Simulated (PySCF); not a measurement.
## Single-point calculation, with input and output: CHLiOSi

The run: single-point calculation of CHLiOSi, SMILES [Li][O][Si]#C. Method and program: RKS r2SCAN-D4/def2-TZVPP, density fitting (PySCF 2.14.0).

The geometry is a minimum found at another level. The geometry comes from this level: PBE0-D4/def2-TZVP.

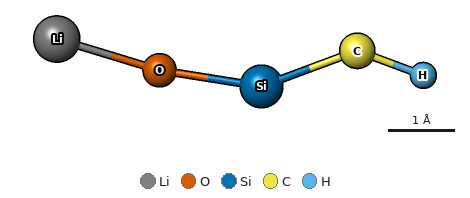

**Figure 1.** The input geometry (ball-and-stick view, seen at a tilt). Sticks mark near contacts.

## Key numbers

- outcome: converged
- total energy: −11180.1323 eV
- dispersion energy: −0.0214 eV
- hardware: 2 threads of AMD EPYC, 23 GiB of memory available, shared host
- wall time: 11 s (CPU time 21 s)
- peak memory: 0.54 GiB

## Input file
```python
import json, numpy as np
from pyscf import gto, scf, dft, mp, cc
EV, BOHR = 27.211386245988, 0.529177210903
mol = gto.M(atom="""
Li -1.817614 -2.018358 1.282394
O -0.648076 -1.186449 0.480454
Si 0.338053 -0.174129 -0.216247
C 0.666630 1.407073 -0.556975
H 1.472413 1.887532 -1.097906
""", basis="def2-tzvpp", charge=0, spin=0, max_memory=4335, verbose=0)
def mean_field(mol, dm=None):
    mf = dft.RKS(mol, xc="r2scan").density_fit()
    mf.conv_tol = 1e-9; mf.grids.level = 4
    mf.kernel(dm0=dm)
    if not mf.converged: mf = mf.newton().run(mf.mo_coeff, mf.mo_occ)
    assert mf.converged
    return mf
def d4(mol):
    from pyscf.dispersion.dftd4 import DFTD4Dispersion
    real = gto.M(atom=[(mol.atom_pure_symbol(i), mol.atom_coord(i)) for i in range(5)], unit='B', charge=mol.charge, spin=None, basis='def2-svp', verbose=0)
    r = DFTD4Dispersion(real, xc="r2scan", atm=True).get_dispersion(grad=True); return r["energy"], r["gradient"]
def energy_and_gradient(mol, dm=None):
    mf = mean_field(mol, dm); e, g = d4(mol)
    return mf, (mf.e_tot + e) * EV, (mf.nuc_grad_method().kernel()[:5] + g) * EV / BOHR
out = {}
mf = mean_field(mol); e = d4(mol)[0]
out.update(energy=(mf.e_tot + e) * EV, converged=True, dispersion=e * EV)
out['s2'] = mf.spin_square()[0]; out['nelec'] = mol.nelec
print(f"Total energy {out['energy']:.6f} eV, <S^2> {out['s2']:.4f}")
json.dump(out, open("out.json", "w"), default=float)
```

Launch command:
```bash
OMP_NUM_THREADS=2 python run.py
```

## The program's output
```
Total energy -11180.132255 eV, <S^2> 0.0000
```
